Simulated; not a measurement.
# Geometry relaxation of GeBNH4ClF

- system: GeBNH4ClF, SMILES FB(Cl)[NH][GeH3]
- method: RKS PBE-D4/def2-SVP

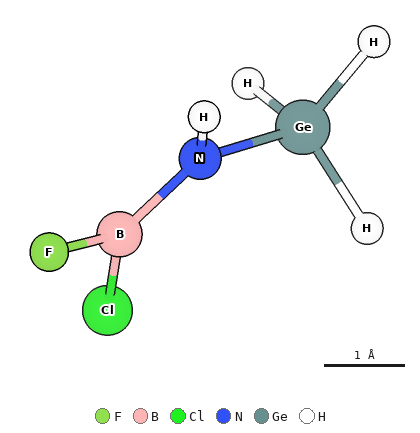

Figure 1. The input geometry (ball-and-stick view, seen at a tilt). Sticks mark near contacts.

Input file
```yaml
crystal:
  periodic: [false, false, false]
  atoms:
    - { symbol: F, position_ang: [-0.539836, 1.558333, 2.28558] }
    - { symbol: B, position_ang: [-0.500123, 0.568818, 1.381697] }
    - { symbol: Cl, position_ang: [-1.415001, -0.92573, 1.736126] }
    - { symbol: "N", position_ang: [0.224865, 0.68298, 0.185126] }
    - { symbol: Ge, position_ang: [0.357173, -0.634268, -1.143498] }
    - { symbol: H, position_ang: [0.736156, 1.556066, 0.024523] }
    - { symbol: H, position_ang: [-1.04335, -0.908788, -1.742518] }
    - { symbol: H, position_ang: [0.963997, -1.92123, -0.535715] }
    - { symbol: H, position_ang: [1.304518, -0.022381, -2.208421] }
basis:
  gaussian: { orbitals: def2-SVP }
hamiltonian:
  xc: pbe
  dispersion: d4
output:
  forces: true
relax:
  f_tol: 0.003
  max_steps: 120
```

Command:
```bash
dft run input.yaml --threads 1 --pin off --max-ram 2560MiB --backend cpu --events-out ev --progress --plain --runs-dir out
```

The program's output
```
The last accepted step is kept in [file] (removed where the run ends without a failure and the disk answers)
Engine: dft, aarch64-unknown-linux-gnu
Functional definition: PBE
  parameter kappa = 0.804
  parameter beta = 0.06672455060314922
  exchange = pbe_x(kappa = kappa, mu = beta*pi^2/3)
  correlation = pbe_c(beta = beta)
1252 factors; their error is unknown
mean field evaluation 1: about -73951.1084 eV, gradient 6.6e1 eV
mean field evaluation 2: about -73921.9698 eV, gradient 1.2e2 eV
mean field evaluation 4: about -73959.1724 eV, gradient 1.1e1 eV
mean field evaluation 8: about -73959.3506 eV, gradient 1.6e-1 eV
mean field evaluation 16: about -73959.2806 eV, gradient 1.3e-4 eV
mean field -73959.28060643 eV, -2717.9534308854 hartree, gradient 3.4e-5 eV, S^2 0.000000; 0 other end points of the search recorded, 0 dependent functions left out
the calculation of the forces begins
reference -73959.28064275 eV, -2717.9534322201 hartree; 37, 37 occupied and 75, 75 virtual orbitals, 1252 factors
relax step   1: F+E_penalty+E_count = -73959.49570672 eV  Δ(F+E_penalty+E_count) = +0.000e0 eV  max|allowed force component| = 2.453e-2 eV/Å  Δτ_max = 0.0000 Å  (27 SCF iters, accepted)
these checks for a lower state are left out or cut short: starts, cluster_reference, orbital_swaps, neighbouring_geometries, increment
1252 factors; their error is unknown
mean field -73959.28037290 eV, -2717.9534223034 hartree, gradient 1.2e-5 eV, S^2 0.000000; 0 other end points of the search recorded, 0 dependent functions left out
the calculation of the forces begins
reference -73959.28040922 eV, -2717.9534236380 hartree; 37, 37 occupied and 75, 75 virtual orbitals, 1252 factors
relax step   2: F+E_penalty+E_count = -73959.49544146 eV  Δ(F+E_penalty+E_count) = +2.653e-4 eV  max|allowed force component| = 7.065e-2 eV/Å  Δτ_max = 0.0093 Å  (28 SCF iters, rejected (line search))
these checks for a lower state are left out or cut short: starts, cluster_reference, orbital_swaps, neighbouring_geometries, increment
1252 factors; their error is unknown
mean field -73959.28078711 eV, -2717.9534375253 hartree, gradient 1.0e-5 eV, S^2 0.000000; 0 other end points of the search recorded, 0 dependent functions left out
the calculation of the forces begins
reference -73959.28082343 eV, -2717.9534388601 hartree; 37, 37 occupied and 75, 75 virtual orbitals, 1252 factors
relax step   3: F+E_penalty+E_count = -73959.49585685 eV  Δ(F+E_penalty+E_count) = -1.501e-4 eV  max|allowed force component| = 1.560e-2 eV/Å  Δτ_max = 0.0046 Å  (23 SCF iters, accepted)
these checks for a lower state are left out or cut short: starts, cluster_reference, orbital_swaps, neighbouring_geometries, increment
1252 factors; their error is unknown
mean field evaluation 32: about -73959.3509 eV, gradient 2.4e-1 eV
mean field -73959.28087033 eV, -2717.9534405836 hartree, gradient 2.1e-5 eV, S^2 0.000000; 0 other end points of the search recorded, 0 dependent functions left out
the calculation of the forces begins
reference -73959.28090665 eV, -2717.9534419184 hartree; 37, 37 occupied and 75, 75 virtual orbitals, 1252 factors
relax step   4: F+E_penalty+E_count = -73959.49591715 eV  Δ(F+E_penalty+E_count) = -6.030e-5 eV  max|allowed force component| = 9.944e-3 eV/Å  Δτ_max = 0.0051 Å  (22 SCF iters, accepted)
these checks for a lower state are left out or cut short: starts, cluster_reference, orbital_swaps, neighbouring_geometries, increment
1252 factors; their error is unknown
mean field -73959.28094623 eV, -2717.9534433729 hartree, gradient 1.1e-5 eV, S^2 0.000000; 0 other end points of the search recorded, 0 dependent functions left out
the calculation of the forces begins
reference -73959.28098256 eV, -2717.9534447080 hartree; 37, 37 occupied and 75, 75 virtual orbitals, 1252 factors
relax step   5: F+E_penalty+E_count = -73959.49595820 eV  Δ(F+E_penalty+E_count) = -4.105e-5 eV  max|allowed force component| = 5.905e-3 eV/Å  Δτ_max = 0.0069 Å  (28 SCF iters, accepted)
these checks for a lower state are left out or cut short: starts, cluster_reference, orbital_swaps, neighbouring_geometries, increment
1252 factors; their error is unknown
mean field -73959.28098387 eV, -2717.9534447559 hartree, gradient 2.5e-5 eV, S^2 0.000000; 0 other end points of the search recorded, 0 dependent functions left out
the calculation of the forces begins
reference -73959.28102020 eV, -2717.9534460910 hartree; 37, 37 occupied and 75, 75 virtual orbitals, 1252 factors
relax step   6: F+E_penalty+E_count = -73959.49597758 eV  Δ(F+E_penalty+E_count) = -1.938e-5 eV  max|allowed force component| = 5.137e-3 eV/Å  Δτ_max = 0.0053 Å  (22 SCF iters, accepted)
these checks for a lower state are left out or cut short: starts, cluster_reference, orbital_swaps, neighbouring_geometries, increment
1252 factors; their error is unknown
mean field -73959.28101179 eV, -2717.9534457820 hartree, gradient 2.0e-5 eV, S^2 0.000000; 0 other end points of the search recorded, 0 dependent functions left out
the calculation of the forces begins
reference -73959.28104812 eV, -2717.9534471173 hartree; 37, 37 occupied and 75, 75 virtual orbitals, 1252 factors
relax step   7: F+E_penalty+E_count = -73959.49598635 eV  Δ(F+E_penalty+E_count) = -8.771e-6 eV  max|allowed force component| = 3.977e-3 eV/Å  Δτ_max = 0.0048 Å  (22 SCF iters, accepted)
these checks for a lower state are left out or cut short: starts, cluster_reference, orbital_swaps, neighbouring_geometries, increment
1252 factors; their error is unknown
mean field -73959.28100230 eV, -2717.9534454333 hartree, gradient 5.8e-6 eV, S^2 0.000000; 0 other end points of the search recorded, 0 dependent functions left out
the calculation of the forces begins
reference -73959.28103863 eV, -2717.9534467686 hartree; 37, 37 occupied and 75, 75 virtual orbitals, 1252 factors
relax step   8: F+E_penalty+E_count = -73959.49599141 eV  Δ(F+E_penalty+E_count) = -5.066e-6 eV  max|allowed force component| = 5.492e-3 eV/Å  Δτ_max = 0.0024 Å  (22 SCF iters, accepted)
these checks for a lower state are left out or cut short: starts, cluster_reference, orbital_swaps, neighbouring_geometries, increment
1252 factors; their error is unknown
mean field evaluation 64: about -73959.2810 eV, gradient 5.8e-2 eV
mean field -73959.28099266 eV, -2717.9534450789 hartree, gradient 2.1e-5 eV, S^2 0.000000; 0 other end points of the search recorded, 0 dependent functions left out
the calculation of the forces begins
reference -73959.28102899 eV, -2717.9534464141 hartree; 37, 37 occupied and 75, 75 virtual orbitals, 1252 factors
relax step   9: F+E_penalty+E_count = -73959.49599383 eV  Δ(F+E_penalty+E_count) = -2.418e-6 eV  max|allowed force component| = 3.284e-4 eV/Å  Δτ_max = 0.0008 Å  (21 SCF iters, accepted)
```

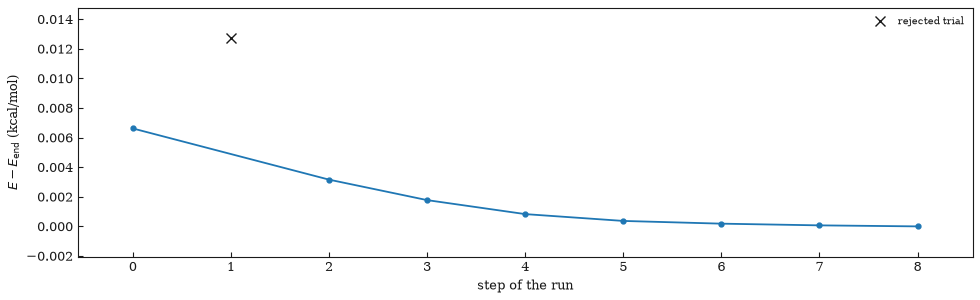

Figure 2. Progress of the relaxation, step by step (the first geometry is step 0 here and step 1 in the log).

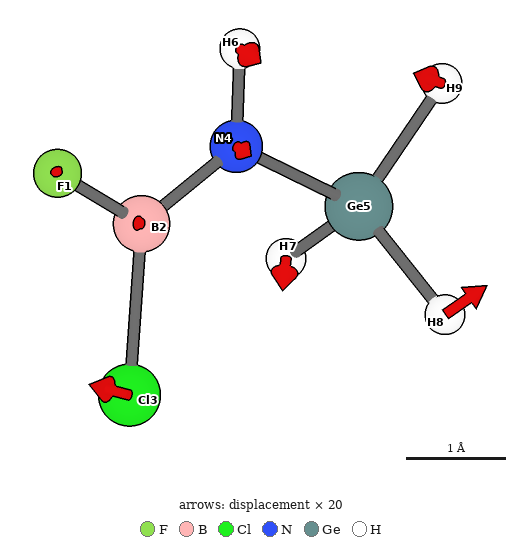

Figure 3. The starting structure with the displacements as red arrows, magnified 20 times (ball-and-stick view, seen at a tilt). The two geometries are laid on each other by the best rigid fit. Over 8 geometry steps the energy falls by 0.01 kcal/mol. The largest force component goes from 0.025 to 0.00033 eV/Å. The line search rejected the trial step at point 1 (counted from 0) and went back. The atom that moves furthest after the best rigid fit is H8 (0.027 Å). Largest moves by element: H 0.027 Å, Cl 0.026 Å, N 0.012 Å, B 0.006 Å, F 0.005 Å, Ge 0.003 Å. (Atoms are counted from 1 in the order of the input.)

```
1252 factors; their error is unknown
mean field -73959.28099266 eV, -2717.9534450789 hartree, gradient 2.1e-5 eV, S^2 0.000000; 1 other end points of the search recorded, 0 dependent functions left out
the calculation of the forces begins
reference -73959.28102899 eV, -2717.9534464141 hartree; 37, 37 occupied and 75, 75 virtual orbitals, 1252 factors
Total energy: -73959.49603016 eV, -2717.9613475616 hartree
Atom 0 at    -0.541572     1.561395     2.282425 Å, force    -0.000046    -0.000208    -0.000032 eV/Å
Atom 1 at    -0.505588     0.571232     1.379456 Å, force    -0.000017     0.000328     0.000275 eV/Å
Atom 2 at    -1.436514    -0.912635     1.730157 Å, force     0.000094     0.000064    -0.000190 eV/Å
Atom 3 at     0.232968     0.675635     0.190301 Å, force    -0.000096    -0.000328    -0.000151 eV/Å
Atom 4 at     0.359957    -0.636007    -1.143518 Å, force    -0.000058     0.000290     0.000045 eV/Å
Atom 5 at     0.749530     1.546195     0.035570 Å, force     0.000117    -0.000024    -0.000021 eV/Å
Atom 6 at    -1.044457    -0.920617    -1.724739 Å, force    -0.000022    -0.000061    -0.000006 eV/Å
Atom 7 at     0.986626    -1.918905    -0.549712 Å, force     0.000078    -0.000021     0.000116 eV/Å
Atom 8 at     1.287448    -0.012494    -2.217042 Å, force    -0.000051    -0.000041    -0.000035 eV/Å
Dipole moment:     0.286659     0.073543    -0.433561 e Å
```

Trajectory as extended XYZ (Å, eV, eV/Å), 9 frames, from step=1 to step=9
```
9
Properties=species:S:1:pos:R:3:forces:R:3 step=1 energy=-73959.49571
F    -0.5398    1.5583    2.2856    0.0029  -0.0190  -0.0019
B    -0.5001    0.5688    1.3817   -0.0233   0.0144  -0.0038
Cl   -1.4150   -0.9257    1.7361    0.0151   0.0245   0.0011
N     0.2249    0.6830    0.1851    0.0230  -0.0132  -0.0095
Ge    0.3572   -0.6343   -1.1435    0.0009  -0.0060  -0.0108
H     0.7362    1.5561    0.0245   -0.0175  -0.0124   0.0129
H    -1.0433   -0.9088   -1.7425    0.0185   0.0030   0.0068
H     0.9640   -1.9212   -0.5357   -0.0040   0.0160  -0.0095
H     1.3045   -0.0224   -2.2084   -0.0155  -0.0075   0.0148
9
Properties=species:S:1:pos:R:3:forces:R:3 step=2 energy=-73959.49544 accepted=F
F    -0.5379    1.5579    2.2863   -0.0276   0.0071  -0.0189
B    -0.5077    0.5725    1.3777    0.0706  -0.0345   0.0459
Cl   -1.4141   -0.9248    1.7390   -0.0161   0.0241  -0.0137
N     0.2260    0.6813    0.1859   -0.0201  -0.0014  -0.0213
Ge    0.3574   -0.6348   -1.1437    0.0007   0.0028  -0.0017
H     0.7382    1.5536    0.0267   -0.0074   0.0002   0.0063
H    -1.0421   -0.9093   -1.7425    0.0022  -0.0009   0.0031
H     0.9661   -1.9208   -0.5383    0.0003   0.0021  -0.0018
H     1.3025   -0.0218   -2.2083   -0.0026   0.0006   0.0020
9
Properties=species:S:1:pos:R:3:forces:R:3 step=3 energy=-73959.49586
F    -0.5392    1.5586    2.2856   -0.0039  -0.0058  -0.0049
B    -0.5025    0.5701    1.3807    0.0029  -0.0004   0.0077
Cl   -1.4177   -0.9232    1.7368    0.0034   0.0156  -0.0024
N     0.2262    0.6813    0.1861    0.0056  -0.0116  -0.0096
Ge    0.3576   -0.6349   -1.1435    0.0007   0.0023  -0.0052
H     0.7374    1.5542    0.0260   -0.0082  -0.0034   0.0081
H    -1.0425   -0.9102   -1.7412    0.0058  -0.0001   0.0044
H     0.9675   -1.9209   -0.5387   -0.0010   0.0053  -0.0029
H     1.3017   -0.0210   -2.2088   -0.0052  -0.0019   0.0046
9
Properties=species:S:1:pos:R:3:forces:R:3 step=4 energy=-73959.49592
F    -0.5390    1.5589    2.2851   -0.0029   0.0018  -0.0033
B    -0.5032    0.5704    1.3804    0.0063  -0.0035   0.0062
Cl   -1.4218   -0.9203    1.7362   -0.0014   0.0050  -0.0019
N     0.2277    0.6795    0.1870   -0.0011  -0.0099  -0.0067
Ge    0.3582   -0.6353   -1.1438   -0.0007   0.0058   0.0015
H     0.7386    1.5525    0.0276   -0.0008   0.0029   0.0048
H    -1.0422   -0.9124   -1.7384   -0.0019  -0.0012   0.0008
H     0.9712   -1.9204   -0.5415    0.0021  -0.0022   0.0007
H     1.2989   -0.0192   -2.2099    0.0005   0.0013  -0.0021
9
Properties=species:S:1:pos:R:3:forces:R:3 step=5 energy=-73959.49596
F    -0.5394    1.5598    2.2843    0.0000   0.0059  -0.0006
B    -0.5037    0.5705    1.3805    0.0020  -0.0031   0.0013
Cl   -1.4276   -0.9167    1.7349   -0.0027  -0.0039  -0.0006
N     0.2297    0.6774    0.1884   -0.0032  -0.0056  -0.0028
Ge    0.3591   -0.6357   -1.1439   -0.0018   0.0051   0.0034
H     0.7409    1.5503    0.0300    0.0046   0.0052   0.0016
H    -1.0424   -0.9151   -1.7343   -0.0049  -0.0017  -0.0005
H     0.9767   -1.9200   -0.5449    0.0027  -0.0047   0.0021
H     1.2951   -0.0167   -2.2121    0.0032   0.0027  -0.0041
9
Properties=species:S:1:pos:R:3:forces:R:3 step=6 energy=-73959.49598
F    -0.5400    1.5606    2.2833    0.0006   0.0051   0.0007
B    -0.5043    0.5707    1.3802   -0.0003  -0.0030  -0.0010
Cl   -1.4321   -0.9144    1.7334   -0.0014  -0.0045  -0.0002
N     0.2314    0.6760    0.1894   -0.0035   0.0006   0.0004
Ge    0.3596   -0.6359   -1.1441   -0.0013   0.0014   0.0036
H     0.7437    1.5485    0.0323    0.0051   0.0028   0.0000
H    -1.0432   -0.9177   -1.7301   -0.0023  -0.0004  -0.0013
H     0.9810   -1.9196   -0.5474    0.0021  -0.0029   0.0007
H     1.2922   -0.0144   -2.2141    0.0010   0.0009  -0.0030
9
Properties=species:S:1:pos:R:3:forces:R:3 step=7 energy=-73959.49599
F    -0.5410    1.5616    2.2825    0.0004   0.0014   0.0008
B    -0.5050    0.5710    1.3801   -0.0025  -0.0019  -0.0016
Cl   -1.4357   -0.9127    1.7319    0.0009  -0.0016   0.0001
N     0.2328    0.6752    0.1905   -0.0011   0.0040   0.0014
Ge    0.3601   -0.6360   -1.1436   -0.0008  -0.0019  -0.0031
H     0.7468    1.5471    0.0347    0.0031  -0.0013  -0.0010
H    -1.0437   -0.9195   -1.7271   -0.0002  -0.0004   0.0018
H     0.9853   -1.9196   -0.5497   -0.0005   0.0009   0.0005
H     1.2888   -0.0132   -2.2165    0.0008   0.0008   0.0010
9
Properties=species:S:1:pos:R:3:forces:R:3 step=8 energy=-73959.49599
F    -0.5415    1.5617    2.2820   -0.0008  -0.0002   0.0004
B    -0.5056    0.5711    1.3796    0.0009  -0.0015  -0.0005
Cl   -1.4364   -0.9126    1.7309    0.0002   0.0004  -0.0002
N     0.2332    0.6751    0.1904   -0.0010   0.0055   0.0020
Ge    0.3600   -0.6360   -1.1438    0.0002  -0.0022  -0.0005
H     0.7488    1.5463    0.0357    0.0005  -0.0024  -0.0010
H    -1.0445   -0.9204   -1.7251    0.0017   0.0004   0.0002
H     0.9864   -1.9191   -0.5499   -0.0004   0.0009  -0.0010
H     1.2879   -0.0123   -2.2169   -0.0013  -0.0008   0.0007
9
Properties=species:S:1:pos:R:3:forces:R:3 step=9 energy=-73959.49599
F    -0.5416    1.5614    2.2824    0.0000  -0.0002   0.0000
B    -0.5056    0.5712    1.3795    0.0000   0.0003   0.0003
Cl   -1.4365   -0.9126    1.7302    0.0001   0.0001  -0.0002
N     0.2330    0.6756    0.1903   -0.0001  -0.0003  -0.0002
Ge    0.3600   -0.6360   -1.1435   -0.0001   0.0003   0.0000
H     0.7495    1.5462    0.0356    0.0001   0.0000   0.0000
H    -1.0445   -0.9206   -1.7247    0.0000  -0.0001   0.0000
H     0.9866   -1.9189   -0.5497    0.0001   0.0000   0.0001
H     1.2874   -0.0125   -2.2170   -0.0001   0.0000   0.0000
```

Summary

```tsv
quantity	value
outcome	converged
total energy	−73959.4960 eV
mean-field energy	−73959.2810 eV
largest force (length of the vector) at the end	under 0.001 eV/Å
hardware	1 thread of Arm Neoverse V2, 112 GiB of memory available, shared host
wall time	45 s
peak memory	0.18 GiB
```
